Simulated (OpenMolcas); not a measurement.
**Energy and gradient calculation of CHClNSi (part 1 of 3)**

The run: energy and gradient calculation of CHClNSi, multiplicity 2, SMILES N#C[SiH]Cl. Method and program: CASSCF/ANO-L-VDZP (OpenMolcas 26.06).

The geometry comes from this level: PBE0-D4/def2-TZVP.

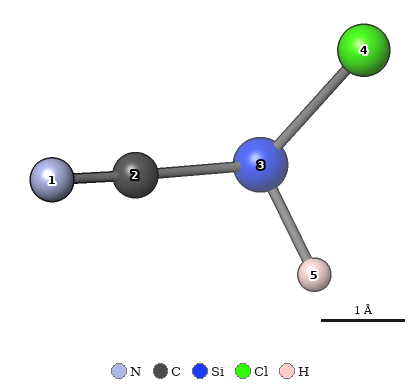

Fig. 1: The structure (ball-and-stick view, seen at a tilt; atoms are numbered from 1 in the order of the input). Bond lengths as drawn: Cl–Si 2.03 Å, C–N 1.15 Å, C–Si 1.83 Å and H–Si 1.48 Å.

**Input**
```
&GATEWAY
 Coord=coord.xyz
 Basis=ANO-L-VDZP
 Group=NoSym
 RICD

&SEWARD

&RASSCF
 FileOrb=$CurrDir/step2.RasOrb
 Spin=2
 Nactel=3 0 0
 Inactive=21
 Ras2=3
 CIRoot=5 5 1
 RlxRoot=5
 OrbListing=Nothing

&ALASKA
```

**File coord.xyz**
```
5

N     -1.370200     0.130500    -1.827500
C     -0.756100     0.007500    -0.858000
Si     0.105400    -0.310100     0.730000
Cl     2.040100    -0.810700     0.347000
H      0.030700     0.909000     1.567100
```

Machine: 1 thread of Arm Neoverse V2, 24 GiB of memory available, shared host.

Command:
```bash
export MOLCAS_MEM=1860
pymolcas step10.input > step10.log
```

**The program's output**
```
--- Start Module: gateway ---

                                              &GATEWAY

                       available to each process: 1.9 GB of memory, 1 thread

++    Symmetry information:
      ---------------------

                    Character Table for C1

                             E
                    a        1  x, y, xy, Rz, z, xz, Ry, yz, Rx, I
--

++    Basis set information:
      ----------------------

      Basis set label: N.ANO-L...3S2P1D.

      Electronic valence basis set:
      ------------------
      Associated Effective Charge   7.000000 au
      Associated Actual Charge      7.000000 au
      Nuclear Model: Point charge

      Shell  nPrim  nBasis  Cartesian Spherical Contaminant
         s      14       3        X
         p       9       2        X
         d       4       1                 X

      Basis set label: C.ANO-L...3S2P1D.

      Electronic valence basis set:
      ------------------
      Associated Effective Charge   6.000000 au
      Associated Actual Charge      6.000000 au
      Nuclear Model: Point charge

      Shell  nPrim  nBasis  Cartesian Spherical Contaminant
         s      14       3        X
         p       9       2        X
         d       4       1                 X

      Basis set label: SI.ANO-L...4S3P1D.

      Electronic valence basis set:
      ------------------
      Associated Effective Charge  14.000000 au
      Associated Actual Charge     14.000000 au
      Nuclear Model: Point charge

      Shell  nPrim  nBasis  Cartesian Spherical Contaminant
         s      17       4        X
         p      12       3        X
         d       5       1                 X

      Basis set label: CL.ANO-L...4S3P1D.

      Electronic valence basis set:
      ------------------
      Associated Effective Charge  17.000000 au
      Associated Actual Charge     17.000000 au
      Nuclear Model: Point charge

      Shell  nPrim  nBasis  Cartesian Spherical Contaminant
         s      17       4        X
         p      12       3        X
         d       5       1                 X

      Basis set label: H.ANO-L...2S1P.

      Electronic valence basis set:
      ------------------
      Associated Effective Charge   1.000000 au
      Associated Actual Charge      1.000000 au
      Nuclear Model: Point charge

      Shell  nPrim  nBasis  Cartesian Spherical Contaminant
         s       8       2        X
         p       4       1        X
--

++    Molecular structure info:
      -------------------------

                    ************************************************
                    **** Cartesian Coordinates / bohr, angstrom ****
                    ************************************************

     Center  Label                x              y              z                     x              y              z
        1      N1              -2.589303       0.246609      -3.453474             -1.370200       0.130500      -1.827500
        2      C2              -1.428822       0.014173      -1.621385             -0.756100       0.007500      -0.858000
        3      SI3              0.199177      -0.586004       1.379500              0.105400      -0.310100       0.730000
        4      CL4              3.855230      -1.532001       0.655735              2.040100      -0.810700       0.347000
        5      H5               0.058015       1.717761       2.961390              0.030700       0.909000       1.567100

                    ***************************************
                    *    InterNuclear Distances / bohr    *
                    ***************************************

               1 N1            2 C2            3 SI3           4 CL4           5 H5
    1 N1       0.000000
    2 C2       2.181122        0.000000
    3 SI3      5.641499        3.466396        0.000000
    4 CL4      7.847360        5.957947        3.845188        0.000000
    5 H5       7.093875        5.110256        2.798149        5.504166        0.000000

                    *******************************************
                    *    InterNuclear Distances / angstrom    *
                    *******************************************

               1 N1            2 C2            3 SI3           4 CL4           5 H5
    1 N1       0.000000
    2 C2       1.154200        0.000000
    3 SI3      2.985353        1.834338        0.000000
    4 CL4      4.152644        3.152810        2.034786        0.000000
    5 H5       3.753917        2.704231        1.480716        2.912679        0.000000
--

            Nuclear Potential Energy            165.29269305 au

--- Stop Module: gateway /rc=_RC_ALL_IS_WELL_ ---

--- Start Module: seward ---

                                              &SEWARD

                       available to each process: 1.9 GB of memory, 1 thread

               SEWARD will generate:
                  Multipole Moment integrals up to order  2
                  Kinetic Energy integrals
                  Nuclear Attraction integrals (point charge)
                  One-Electron Hamiltonian integrals
                  Velocity integrals
                  Orbital angular momentum around (  0.9676  -0.7183  -0.0368 )
                  Velocity quadrupole around (  0.9676  -0.7183  -0.0368 )
                  RI decomposed two-electron repulsion integrals stored Cholesky style
                   - acCD auxiliary basis
                   - CD Threshold:   1.00E-04

                   Integrals are discarded if absolute value <: 1.00E-14
                   Integral cutoff threshold is set to       <: 1.00E-16

            Nuclear Potential Energy            165.29269305 au

      Basis set specifications :
      Symmetry species         a
      Basis functions           69

--- Stop Module: seward /rc=_RC_ALL_IS_WELL_ ---
--- Module seward spent 1 second ---

--- Start Module: rasscf ---

                                              &RASSCF

                       available to each process: 1.9 GB of memory, 1 thread

      Header of the ONEINT file:
      --------------------------

      OrdInt status: non-squared

      Cartesian coordinates in angstrom:
      -----------------------------------------------------
      No.  Label        X            Y            Z
      -----------------------------------------------------
       1   N1        -1.37020000   0.13050000  -1.82750000
       2   C2        -0.75610000   0.00750000  -0.85800000
       3   SI3        0.10540000  -0.31010000   0.73000000
       4   CL4        2.04010000  -0.81070000   0.34700000
       5   H5         0.03070000   0.90900000   1.56710000
      -----------------------------------------------------
      Nuclear repulsion energy =  165.29269305

++    Wave function specifications:
      -----------------------------

      Number of closed shell electrons          42
      Number of electrons in active shells       3
      Max number of holes in RAS1 space          0
      Max nr of electrons in RAS3 space          0
      Number of inactive orbitals               21
      Number of active orbitals                  3
      Number of secondary orbitals              45
      Spin quantum number                      0.5
      State symmetry                             1
--

++    Orbital specifications:
      -----------------------

      Symmetry species                           1
                                                 a
      Frozen orbitals                            0
      Inactive orbitals                         21
      Active orbitals                            3
      RAS1 orbitals                              0
      RAS2 orbitals                              3
      RAS3 orbitals                              0
      Secondary orbitals                        45
      Deleted orbitals                           0
      Number of basis functions                 69
--

++    CI expansion specifications:
      ----------------------------

      Number of CSFs                             8
      Number of determinants                     9
      Number of root(s) required                 5
      Root chosen for geometry opt.              5
      CI roots used                              1     2     3     4     5
      weights                                0.200 0.200 0.200 0.200 0.200
      highest root included in the CI            5
      max. size of the explicit Hamiltonian      8
--

++    Optimization specifications:
      ----------------------------

      RASSCF algorithm: LK RI/DF
      Maximum number of macro iterations       200
      Maximum number of SX iterations          100
      Threshold for RASSCF energy            1.000E-08
      Threshold for max MO rotation          1.000E-01
      Threshold for max BLB element          1.000E-04
      Level shift parameter                  5.000E-01
      Make Quasi-Newton update
--

      The MO-coefficients are taken from the file:
      step2.RasOrb
      Title: RASSCF average (pseudo-natural) orbitals

      Total molecular charge    0.00

      ************************************************************************************************************************
      *                                            Wave function control section                                             *
      ************************************************************************************************************************

                                         RASSCF iterations: Energy and convergence statistics
                                         ----------------------------------------------------

          iter iter root      energy       change     param      element    value   shift minimum  type update hh:mm:ss
 Nr of preliminary CI iterations:   1
        1   1    3    0  -841.17816376    0.00E+00  -2.53E-05   24  25 1  7.93E-06   0.32   0.00    SX    NO    0:00:00
        2   1    3    0  -841.17816377   -9.42E-10  -2.14E-05   24  25 1  6.69E-06   0.32   0.00    SX    NO    0:00:00
        3   1    2    0  -841.17816377   -4.61E-10  -1.81E-05   24  25 1  5.67E-06   0.32   0.00    SX    NO    0:00:00
        4   1    2    0  -841.17816377   -2.76E-10  -1.54E-05   24  25 1  4.81E-06   0.32   0.00    SX    NO    0:00:00
      Convergence after  4 iterations
        5   1    2    0  -841.17816377   -1.76E-10  -1.54E-05   24  25 1  4.10E-06   0.32   0.00    SX    NO    0:00:00

      ************************************************************************************************************************
                                                      Wave function printout:
                       occupation of active orbitals, and spin coupling of open shells (u,d: Spin up or down)
      ************************************************************************************************************************

      Note: transformation to natural orbitals
      has been made, which may change the order of the CSFs.

      printout of CI-coefficients larger than  0.05 for root  1
      energy=    -841.372786
      conf/sym  111     Coeff  Weight
             1  2u0   0.99479 0.98961
             2  u20   0.09341 0.00873

      printout of CI-coefficients larger than  0.05 for root  2
      energy=    -841.180693
      conf/sym  111     Coeff  Weight
             2  u20   0.16320 0.02664
             3  20u   0.71661 0.51354
             4  udu   0.67638 0.45750

      printout of CI-coefficients larger than  0.05 for root  3
      energy=    -841.155641
      conf/sym  111     Coeff  Weight
             1  2u0   0.07038 0.00495
             2  u20  -0.81422 0.66295
             3  20u   0.11767 0.01385
             4  udu   0.09023 0.00814
             6  uud  -0.55350 0.30636
             7  u02   0.05661 0.00320

      printout of CI-coefficients larger than  0.05 for root  4
      energy=    -841.108128
      conf/sym  111     Coeff  Weight
             1  2u0  -0.06347 0.00403
             2  u20   0.54524 0.29728
             3  20u  -0.05831 0.00340
             4  udu  -0.05073 0.00257
             6  uud  -0.83187 0.69200

      printout of CI-coefficients larger than  0.05 for root  5
      energy=    -841.073570
      conf/sym  111     Coeff  Weight
             3  20u   0.68023 0.46271
             4  udu  -0.72732 0.52900
             7  u02  -0.08257 0.00682

      Natural orbitals and occupation numbers for root  1
      sym 1:   1.998979   1.000107   0.000914

      Natural orbitals and occupation numbers for root  2
      sym 1:   1.841009   0.181206   0.977785

      Natural orbitals and occupation numbers for root  3
      sym 1:   1.015910   1.801951   0.182139

      Natural orbitals and occupation numbers for root  4
      sym 1:   1.004619   1.640956   0.354425

      Natural orbitals and occupation numbers for root  5
      sym 1:   1.828236   0.168487   1.003277
```

The OpenMolcas run behind this (5 atoms in its input) needed 9.6 s of wall time on one thread of Arm Neoverse V2. The machine was shared with other jobs, which can slow a run.
